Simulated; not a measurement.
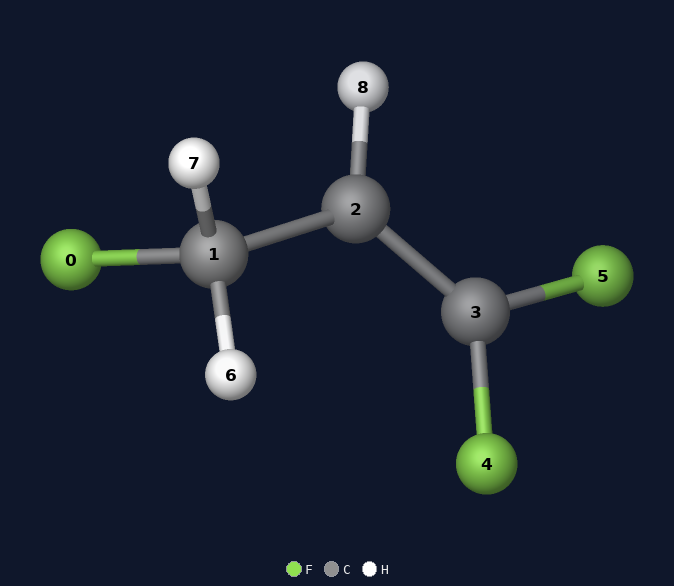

Starting geometry of the run. Atoms are numbered from 0, in the order of the input.

Input file:

```yaml
crystal:
  periodic: [false, false, false]
  atoms:
    - {symbol: F, position_ang: [-0.358276, -2.020931, -0.611163]}
    - {symbol: C, position_ang: [0.505434, -0.953978, -0.400205]}
    - {symbol: C, position_ang: [-0.088926, 0.010592, 0.554888]}
    - {symbol: C, position_ang: [-0.480385, 1.220713, 0.203785]}
    - {symbol: F, position_ang: [-0.387507, 1.733218, -1.000381]}
    - {symbol: F, position_ang: [-1.009204, 2.099022, 1.019950]}
    - {symbol: H, position_ang: [0.705041, -0.487803, -1.366895]}
    - {symbol: H, position_ang: [1.435664, -1.372194, -0.005432]}
    - {symbol: H, position_ang: [-0.233340, -0.274940, 1.588353]}
basis:
  gaussian: {orbitals: def2-SVP}
hamiltonian: {xc: {name: r2SCAN}}
md: {timestep: 0.5 fs, n_steps: 20, ensemble: nve, temperature: 300, initial_velocities: maxwell_boltzmann, seed: 534}
```

Command:

```sh
dft run in.yaml --threads 4 --pin off --events-out ev --progress --plain --max-ram 10444MiB
```

Output (its end):

```
mean field -11295.24926541 eV, -415.0927543091 hartree, gradient 2.2e-5 eV, S^2 0.000000; 1 other end points of the search recorded, 0 dependent functions left out
the calculation of the forces begins
reference -11295.24927165 eV, -415.0927545384 hartree; 24, 24 occupied and 75, 75 virtual orbitals, 1092 factors
md step    20: t =    10.00 fs  T =   136.1 K  F+E_penalty+E_count = -11295.24926541 eV  E_kin = 0.123157 eV  conserved = -11295.12610803 eV  (30 SCF iters)
Total energy: -11295.24927165 eV, -415.0927545384 hartree
Atom 0 at    -0.368838    -2.005649    -0.595206 Å, force    -0.121003    -0.138696    -0.350381 eV/Å
Atom 1 at     0.506172    -0.947555    -0.434779 Å, force    -0.040548     0.211616     0.745933 eV/Å
Atom 2 at    -0.099269     0.007121     0.586077 Å, force     1.159399    -0.075189    -1.205539 eV/Å
Atom 3 at    -0.407371     1.251995     0.220365 Å, force    -0.855444    -1.348351    -0.118520 eV/Å
Atom 4 at    -0.391210     1.722605    -0.995924 Å, force     0.524533     0.336077    -0.658526 eV/Å
Atom 5 at    -1.032679     2.069783     0.997356 Å, force    -0.338882     1.213779     0.943574 eV/Å
Atom 6 at     0.695633    -0.431831    -1.406904 Å, force    -0.294758    -0.202557     0.350124 eV/Å
Atom 7 at     1.470098    -1.402020    -0.115569 Å, force    -0.168099     0.317106     0.146846 eV/Å
Atom 8 at    -0.302618    -0.245907     1.622348 Å, force     0.134802    -0.313785     0.146488 eV/Å
Dipole moment:     0.264154     0.147501     0.099357 e Å
```

Self-consistency was reached.

The calculation behind this (9 atoms in its input) took 24 s of wall time on 4 threads of Intel Xeon Platinum 8488C. The host was shared, so the time is rough. The program was a development build.
